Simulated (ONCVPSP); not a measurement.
**Pseudopotential generation for Ce: ONCV, LDA (Perdew-Wang 92)**

Task: generate the file, and judge it by its errors in other configurations, its logarithmic derivatives, its ghosts and its cutoff.

Method: ONCVPSP 4.0.1, LDA (Perdew-Wang 92), scalar-relativistic.

## (1) Starting point

The settings as typed:

| Item | Value |
| --- | --- |
| element | cerium (Ce, Z = 58) |
| type | optimised norm-conserving Vanderbilt (ONCV) |
| frozen core | [Kr] 4d10 |
| valence charge | 12 |
| reference configuration | 4f1 5s2 5p6 5d1 6s2 |
| partial waves | 5s+6s: rc 2.60 bohr, ncon 5, nbas 9, qcut 4.3 1/bohr, 2 projectors; 5p: rc 2.20 bohr, ncon 4, nbas 7, qcut 6.9 1/bohr, 1 projector; 5d: rc 2.80 bohr, ncon 4, nbas 9, qcut 3.9 1/bohr, 2 projectors, debl 3.5 Ha; 4f: rc 1.50 bohr, ncon 4, nbas 8, qcut 12 1/bohr, 2 projectors, debl 1.4 Ha |
| local potential | polynomial inside 1.05 bohr (lpopt 5, dvloc0 0 Ha) |
| core correction | Teter function, fcfact 4.5, rcfact 1.7 |

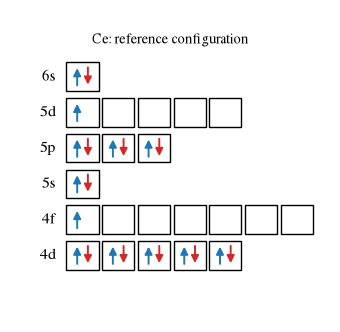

The outer shells as boxes. The arrows follow Hund's rule for the drawing; the calculation itself is spin-unpolarised.

The nodes and maxima of the atom's own shells, from an earlier all-electron run, set the scale for the radii.

All-electron outer shells of the reference configuration (LDA (PZ), scalar-relativistic, ld1.x):

```tsv
shell	level (eV)	outermost node (bohr)	outermost maximum (bohr)
4d	-110.44	0.31	0.66
5s	-40.72	0.75	1.37
5p	-23.30	0.81	1.53
4f	-5.61	–	0.71
6s	-3.89	1.81	3.68
5d	-3.18	0.92	2.18
6p	-1.41	2.15	4.90
```

## (2) The generation run

Ce.dat

```
# ATOM AND REFERENCE CONFIGURATION
# atsym  z   nc   nv     iexc    psfile
  Ce 58.00    9    5  -001012      upf
#
#   n    l    f
    1    0    2.00
    2    0    2.00
    2    1    6.00
    3    0    2.00
    3    1    6.00
    3    2   10.00
    4    0    2.00
    4    1    6.00
    4    2   10.00
    4    3    1.00
    5    0    2.00
    5    1    6.00
    5    2    1.00
    6    0    2.00
#
# PSEUDOPOTENTIAL AND OPTIMIZATION
# lmax
    3
#
#   l,   rc,      ep,       ncon, nbas, qcut
    0    2.60    0.00    5    9    4.30
    1    2.20    0.00    4    7    6.90
    2    2.80    0.00    4    9    3.90
    3    1.50    0.00    4    8   12.00
#
# LOCAL POTENTIAL
# lloc, lpopt,  rc(5),   dvloc0
    4    5    1.05    0.00
#
# VANDERBILT-KLEINMAN-BYLANDER PROJECTORs
# l, nproj, debl
    0    2    3.00
    1    1    0.70
    2    2    3.50
    3    2    1.40
#
# MODEL CORE CHARGE
# icmod, fcfact, rcfact
    3    4.50    1.70
#
# LOG DERIVATIVE ANALYSIS
# epsh1, epsh2, depsh
   -3.00    5.00    0.02
#
# OUTPUT GRID
# rlmax, drl
    6.00    0.01
#
# TEST CONFIGURATIONS
# ncnf
    4
# nvcnf
#   n    l    f
    5
    4    3    1.00
    5    0    2.00
    5    1    6.00
    5    2    1.00
    6    0    1.00
#
    5
    4    3    1.00
    5    0    2.00
    5    1    6.00
    5    2    1.00
    6    0    0.00
#
    5
    4    3    1.00
    5    0    2.00
    5    1    6.00
    5    2    0.00
    6    0    0.00
#
    5
    4    3    1.00
    5    0    2.00
    5    1    6.00
    5    2    1.00
    6    0    1.50
#
```

Run with:

```console
$ oncvpsp.x < Ce.dat > Ce.out
```

What the program wrote to Ce.out (without the consistency checks and plot data):

```text
ONCVPSP  (Optimized Norm-Conservinng Vanderbilt PSeudopotential)
scalar-relativistic version 4.0.1

#   n    l    f        energy (Ha)
    1    0    2.00    -1.4784209E+03
    2    0    2.00    -2.3675652E+02
    2    1    6.00    -2.1214436E+02
    3    0    2.00    -5.0964368E+01
    3    1    6.00    -4.3136207E+01
    3    2   10.00    -3.1987033E+01
    4    0    2.00    -1.0297971E+01
    4    1    6.00    -7.7403921E+00
    4    2   10.00    -4.0585227E+00
    4    3    1.00    -2.0629461E-01
    5    0    2.00    -1.4967710E+00
    5    1    6.00    -8.5635994E-01
    5    2    1.00    -1.1686075E-01
    6    0    2.00    -1.4262584E-01

Reference configufation results
  iterations    27
  all-electron total energy (Ha)   -8.85388671D+03

Begin loop to  construct optimized pseudo wave functions
and semi-local pseudopoentials for all angular momenta

Calculating optimized projector #   1

 for l=   0

    Fraction of norm inside rc  0.970659
    Optimizing pswf for qcut=   4.29 a_B^-1,  ecut=   9.22 Ha
    Residual kinetic energy error=  9.74D-05 Ha

    Energy error per electron        Cutoff
         Ha          eV             Ha
         0.01000     0.27211        4.95
         0.00100     0.02721        7.28
         0.00010     0.00272        9.73
         0.00001     0.00027       31.03

Calculating optimized projector #   2

 for l=   0

    Fraction of norm inside rc  0.094240
    Optimizing pswf for qcut=   4.29 a_B^-1,  ecut=   9.22 Ha
    Residual kinetic energy error=  7.38D-05 Ha

    Energy error per electron        Cutoff
         Ha          eV             Ha
         0.01000     0.27211        2.31
         0.00100     0.02721        6.82
         0.00010     0.00272        9.14
         0.00001     0.00027       22.48

Calculating optimized projector #   1

 for l=   1

    Fraction of norm inside rc  0.792291
    Optimizing pswf for qcut=   6.90 a_B^-1,  ecut=  23.78 Ha
    Residual kinetic energy error=  9.25D-08 Ha

    Energy error per electron        Cutoff
         Ha          eV             Ha
         0.01000     0.27211        9.30
         0.00100     0.02721       13.63
         0.00010     0.00272       16.79
         0.00001     0.00027       19.17

   Wellstate for l =  2  n =  8
     eigenvalue =   3.3831
     asymptotic potential =   3.8831
     half-point radius =  4.4815

Calculating optimized projector #   1

 for l=   2

    Fraction of norm inside rc  0.539449
    Optimizing pswf for qcut=   3.89 a_B^-1,  ecut=   7.58 Ha
    Residual kinetic energy error=  4.77D-05 Ha

    Energy error per electron        Cutoff
         Ha          eV             Ha
         0.01000     0.27211        4.30
         0.00100     0.02721        5.85
         0.00010     0.00272        7.23
         0.00001     0.00027       16.09

Calculating optimized projector #   2

 for l=   2

    Fraction of norm inside rc  0.207104
    Optimizing pswf for qcut=   3.89 a_B^-1,  ecut=   7.58 Ha
    Residual kinetic energy error=  2.42D-03 Ha

    Energy error per electron        Cutoff
         Ha          eV             Ha
         0.01000     0.27211        6.92
         0.00100     0.02721        7.96
         0.00010     0.00272       28.42
         0.00001     0.00027       47.30

   Wellstate for l =  3  n =  5
     eigenvalue =   1.1937
     asymptotic potential =   1.6937
     half-point radius =  2.9094

Calculating optimized projector #   1

 for l=   3

    Fraction of norm inside rc  0.801858
    Optimizing pswf for qcut=  12.00 a_B^-1,  ecut=  72.04 Ha
    Residual kinetic energy error=  1.89D-06 Ha

    Energy error per electron        Cutoff
         Ha          eV             Ha
         0.01000     0.27211       50.17
         0.00100     0.02721       57.66
         0.00010     0.00272       63.50
         0.00001     0.00027       68.52

Calculating optimized projector #   2

 for l=   3

    Fraction of norm inside rc  0.140766
    Optimizing pswf for qcut=  12.00 a_B^-1,  ecut=  72.04 Ha
    Residual kinetic energy error=  6.28D-06 Ha

    Energy error per electron        Cutoff
         Ha          eV             Ha
         0.01000     0.27211       50.14
         0.00100     0.02721       58.78
         0.00010     0.00272       65.42
         0.00001     0.00027       70.93

Construct Vanderbilt / Kleinmman-Bylander projectors

B matrix Hermiticity error, ll=   0
   1   2    9.5012E-05

  Orthonormal projector coefficients  1.3050E+01  1.0285E+00

B matrix Hermiticity error, ll=   2
   1   2    1.2348E-04

  Orthonormal projector coefficients  7.5304E+00  8.5065E-01

B matrix Hermiticity error, ll=   3
   1   2    2.6962E-04

  Orthonormal projector coefficients -8.7893E+00 -3.2628E+00

Model core correction analysis
  based on d2Exc/dn_idn_j

d2excae - all-electron derivatives

   -1.784130D-02   -1.348967D-02   -1.075328D-02   -4.549000D-03
   -1.677750D-03
   -1.348938D-02   -2.342849D-02   -2.085070D-02   -9.117405D-03
   -2.005365D-03
   -1.075304D-02   -2.085072D-02   -2.080645D-02   -1.209937D-02
   -3.260053D-03
   -4.548824D-03   -9.117393D-03   -1.209921D-02   -1.609092D-02
   -1.292766D-02
   -1.677573D-03   -2.005321D-03   -3.259740D-03   -1.292417D-02
   -2.113628D-02

d2excps - pseudofunction derivatives with no core correction

   -7.629050D-02   -3.840371D-02   -2.057812D-02   -6.187374D-03
   -4.105645D-03
   -3.841766D-02   -3.190199D-02   -2.466410D-02   -9.987803D-03
   -2.907723D-03
   -2.058266D-02   -2.466433D-02   -2.463791D-02   -1.326798D-02
   -3.553853D-03
   -6.187911D-03   -9.987876D-03   -1.326791D-02   -1.652338D-02
   -1.299320D-02
   -4.107277D-03   -2.907874D-03   -3.553559D-03   -1.298971D-02
   -2.123002D-02

rms 2nd derivative error    1.412880E-02

rmatch, rhocmatch    1.1656    3.9043

Teter function model core charge with specified parameters

d2excps - pseudofunction derivatives with core correction

   -3.434250D-02   -1.892101D-02   -1.165146D-02   -4.251991D-03
   -2.288496D-03
   -1.892145D-02   -1.801814D-02   -1.587083D-02   -7.349146D-03
   -1.835947D-03
   -1.165156D-02   -1.587076D-02   -1.707112D-02   -1.053807D-02
   -3.009786D-03
   -4.251867D-03   -7.349006D-03   -1.053778D-02   -1.517976D-02
   -1.280292D-02
   -2.288375D-03   -1.835875D-03   -3.009452D-03   -1.279942D-02
   -2.110274D-02

rms 2nd derivative error    4.189661E-03

Pseudoatom total energy  -39.444271

Diagnostic tests using Vanderbilt-Kleinman-Bylander pseudopotentials
  1 or more projectors used as specified by nproj input data

   l    rcore       rmatch      e in        delta e   norm test  slope test

   0   2.6138540   2.6932163  -1.4967710   0.0000007   1.0001149   1.0001071
   0   2.6138540   2.6932163  -0.1426258   0.0000007   1.0000173   1.0000138

   1   2.2107410   2.2778639  -0.8563599  -0.0000024   0.9999972   1.0000052

   2   2.8083879   2.8936567  -0.1168608   0.0000000   1.0000134   1.0000158
   2   2.8083879   2.8936567   3.3831392   0.0000039   1.0001385   1.0001385

   3   1.5075340   1.5533060  -0.2062946   0.0000028   1.0001800   1.0001668
   3   1.5075340   1.5533060   1.1937054   0.0000240   1.0003446   1.0003446

 Testing for bound ghosts
   n   l    E NL Schr. Eq   E Basis Diag.   E Cutoff

       0                       -5.978019     51.44  WARNING - GHOST(-)
   1   0       -1.496770       -1.496769     51.44
   2   0       -0.142625       -0.130752     51.44

       1                       -2.358971     31.75  WARNING - GHOST(-)
   2   1       -0.856362       -0.856336     31.75

   3   2       -0.116861       -0.115351     56.14

   4   3       -0.206292       -0.204344    171.10

 Testing for highly-localized positive-energy ghosts
       l    <radius>/rc     E Basis Diag.   E Cutoff

       2        0.982851        6.905239     56.14  WARNING - GHOST(+)

Test configuration 0

   n   l     f        eae           eps        diff
   1   0  2.0000-1478.42092965
   2   0  2.0000 -236.75651738
   2   1  6.0000 -212.14435641
   3   0  2.0000  -50.96436768
   3   1  6.0000  -43.13620686
   3   2 10.0000  -31.98703324
   4   0  2.0000  -10.29797145
   4   1  6.0000   -7.74039210
   4   2 10.0000   -4.05852269
   4   3  1.0000   -0.20629461   -0.20629180    2.81D-06
   5   0  2.0000   -1.49677099   -1.49677033    6.60D-07
   5   1  6.0000   -0.85635994   -0.85636239   -2.44D-06
   5   2  1.0000   -0.11686075   -0.11686073    2.05D-08
   6   0  2.0000   -0.14262584   -0.14262509    7.48D-07

    Total energies and differences
      AE_ref= -8.85388671D+03  AE_tst= -8.85388671D+03  dif=  0.00D+00
      PS_ref= -3.94442714D+01  PS_tst= -3.94442714D+01  dif= -7.11D-15
      PSP excitation error=  7.11D-15

Test configuration 1

   n   l     f        eae           eps        diff
   1   0  2.0000-1478.64279825
   2   0  2.0000 -236.97752618
   2   1  6.0000 -212.36541211
   3   0  2.0000  -51.18521955
   3   1  6.0000  -43.35706113
   3   2 10.0000  -32.20786842
   4   0  2.0000  -10.51867157
   4   1  6.0000   -7.96107063
   4   2 10.0000   -4.27912661
   4   3  1.0000   -0.42611585   -0.42779686   -1.68D-03
   5   0  2.0000   -1.71645617   -1.71718217   -7.26D-04
   5   1  6.0000   -1.07510481   -1.07513698   -3.22D-05
   5   2  1.0000   -0.32152603   -0.32141095    1.15D-04
   6   0  1.0000   -0.32146457   -0.32156431   -9.97D-05

    Total energies and differences
      AE_ref= -8.85388671D+03  AE_tst= -8.85365647D+03  dif=  2.30D-01
      PS_ref= -3.94442714D+01  PS_tst= -3.92139499D+01  dif=  2.30D-01
      PSP excitation error= -8.05D-05

Test configuration 2

   n   l     f        eae           eps        diff
   1   0  2.0000-1478.90121945
   2   0  2.0000 -237.23467297
   2   1  6.0000 -212.62262673
   3   0  2.0000  -51.44197493
   3   1  6.0000  -43.61382067
   3   2 10.0000  -32.46462571
   4   0  2.0000  -10.77499307
   4   1  6.0000   -8.21733889
   4   2 10.0000   -4.53524333
   4   3  1.0000   -0.68057894   -0.68520207   -4.62D-03
   5   0  2.0000   -1.97023903   -1.97238148   -2.14D-03
   5   1  6.0000   -1.32661440   -1.32690208   -2.88D-04
   5   2  1.0000   -0.55224299   -0.55208774    1.55D-04

    Total energies and differences
      AE_ref= -8.85388671D+03  AE_tst= -8.85323969D+03  dif=  6.47D-01
      PS_ref= -3.94442714D+01  PS_tst= -3.87968630D+01  dif=  6.47D-01
      PSP excitation error= -3.94D-04

Test configuration 3

   n   l     f        eae           eps        diff
   1   0  2.0000-1479.29555033
   2   0  2.0000 -237.63236446
   2   1  6.0000 -213.02016263
   3   0  2.0000  -51.83651072
   3   1  6.0000  -44.00837824
   3   2 10.0000  -32.85984469
   4   0  2.0000  -11.16667117
   4   1  6.0000   -8.60882629
   4   2 10.0000   -4.92643554
   4   3  1.0000   -1.06519900   -1.06730238   -2.10D-03
   5   0  2.0000   -2.34853490   -2.35109314   -2.56D-03
   5   1  6.0000   -1.69402310   -1.69565977   -1.64D-03

    Total energies and differences
      AE_ref= -8.85388671D+03  AE_tst= -8.85252917D+03  dif=  1.36D+00
      PS_ref= -3.94442714D+01  PS_tst= -3.80858309D+01  dif=  1.36D+00
      PSP excitation error= -9.06D-04

Test configuration 4

   n   l     f        eae           eps        diff
   1   0  2.0000-1478.52665400
   2   0  2.0000 -236.86185782
   2   1  6.0000 -212.24971777
   3   0  2.0000  -51.06966059
   3   1  6.0000  -43.24150070
   3   2 10.0000  -32.09231496
   4   0  2.0000  -10.40322340
   4   1  6.0000   -7.84563701
   4   2 10.0000   -4.16373951
   4   3  1.0000   -0.31122629   -0.31193805   -7.12D-04
   5   0  2.0000   -1.60170027   -1.60199356   -2.93D-04
   5   1  6.0000   -0.96096911   -0.96096821    8.98D-07
   5   2  1.0000   -0.21518435   -0.21512507    5.93D-05
   6   0  1.5000   -0.22940288   -0.22943479   -3.19D-05

    Total energies and differences
      AE_ref= -8.85388671D+03  AE_tst= -8.85379397D+03  dif=  9.27D-02
      PS_ref= -3.94442714D+01  PS_tst= -3.93515138D+01  dif=  9.28D-02
      PSP excitation error= -2.43D-05
```

It took 3.9 s on 1 thread, shared host.

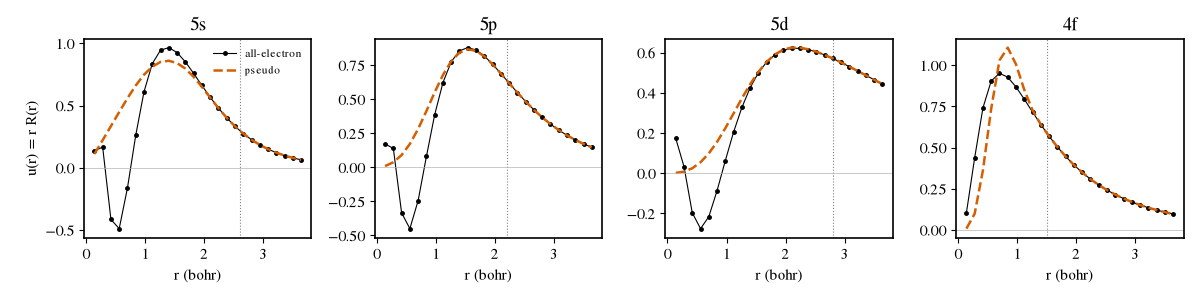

All-electron and pseudo partial waves (5s, 5p, 5d, 4f), with the matching radii dotted. The curves join 26 sampled radii, too few to resolve the innermost nodes.

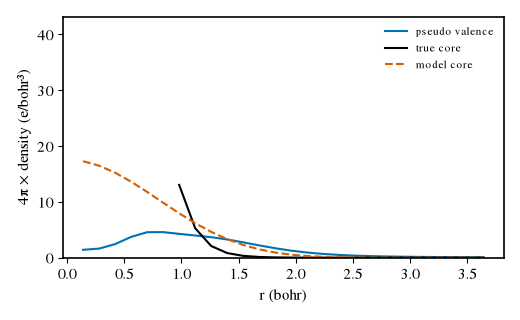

Valence density, true core and model core. The true core is left out near the nucleus, where the program caps it.

## (3) Transferability, from the output's test configurations

The tests as a table, with energies relative to 4f1 5s2 5p6 5d1 6s2.

```tsv
valence configuration	charge	ΔE all-electron (eV)	error AE − PS (meV)
4f1 5s2 5p6 5d1 6s1	+1	6.265	-2.2
4f1 5s2 5p6 5d1 6s0	+2	17.606	-11
4f1 5s2 5p6 5d0 6s0	+3	36.940	-25
4f1 5s2 5p6 5d1 6s1.5	+0.5	2.523	-0.7
```

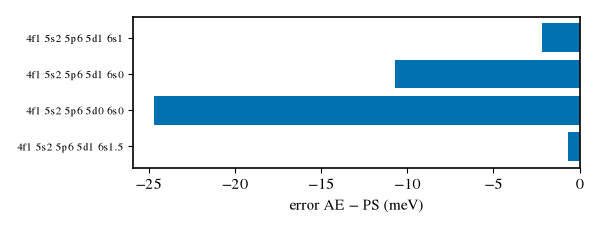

Error of the potential in each test configuration.

## (4) Scattering by logarithmic derivatives

Taken from the files of the generation run. The phase is arctan(r·R′/R) of the radial function R, unwrapped, with energies in Ha. A pole is an energy at which the radial function vanishes at the test radius. The pseudo phase is shifted by a multiple of π to meet the all-electron one at the reference energy. Levels narrower than the energy grid can be missing from the poles. The last column is the largest difference on the grid between −0.5 and +0.5 Ha.

| channel | radius (bohr) | reference (Ha) | poles AE | poles PS | window around the reference with phases within 0.05 rad (Ha) | largest difference near zero (rad) |
| --- | --- | --- | --- | --- | --- | --- |
| s | 2.65 | -0.14 | -1.38, 2.33 | -1.38, 2.28 | below 3.3 | 0.001 |
| p | 2.24 | -0.86 | -0.20 | -2.35, -0.20, 4.95 | -2.3 to 1.7 | 0.002 |
| d | 2.84 | -0.12 | 0.40, 3.56 | 0.40, 3.56 | the whole range | 0.000 |
| f | 1.53 | -0.21 | 0.39 | 0.39 | the whole range | 0.000 |

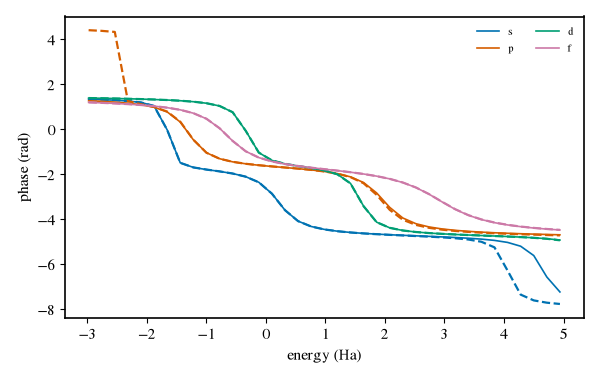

All-electron (solid) and pseudo (dashed) phases against energy.

## (5) Plane-wave cutoff and ghosts

Read off the output, the cutoffs (Ha) at which the residual kinetic energy of the hardest occupied pseudo-wave falls to 1 and 0.1 mHa per electron: 58 Ha and 64 Ha.

The program's own ghost test: GHOST(-) flagged for s at -162.7 eV, p at -64.2 eV; GHOST(+) flagged for d at 187.9 eV.

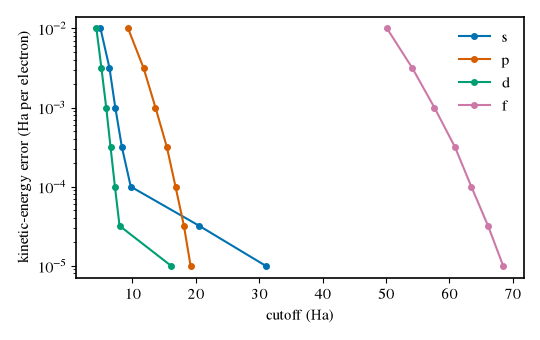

Convergence profile of the first projector's wave in each channel.

## (6) Results

```
                                                quantity                             value
  cutoffs for 1 and 0.1 mHa per electron, occupied waves                   58 Ha and 64 Ha
                                            bound ghosts   s at -162.67 eV, p at -64.19 eV
                                          GHOST(+) flags                       d at 188 eV
                            largest test error (AE − PS)  -25 meV, for 4f1 5s2 5p6 5d0 6s0
largest phase difference near zero energy, channels read                         0.002 rad
 rms error of d²Exc/dn², without and with the model core                14.13 and 4.19 mHa
```

In words: A bound ghost (s, p) makes it unfit for use: electrons can fall into a state that the atom doesn't have. The worst unpolarised test, 4f1 5s2 5p6 5d0 6s0, is off by 25 meV on 36.9 eV; by total energies transferability rates as good. Atomic tests can pass in spite of a ghost, since they solve only for the levels asked. The potential is hard: the looser tolerance needs 58 Ha. At the looser tolerance the 4f wave is the slowest; 5p needs 14 Ha. Near zero energy the phases of the channels with partial waves agree within 0.002 rad. The pseudo curves have a pole with no partner nearby in the atom's: p at -2.35 Ha. The program also flags highly localised states, GHOST(+) (d). All of this concerns the isolated atom, not yet a solid.
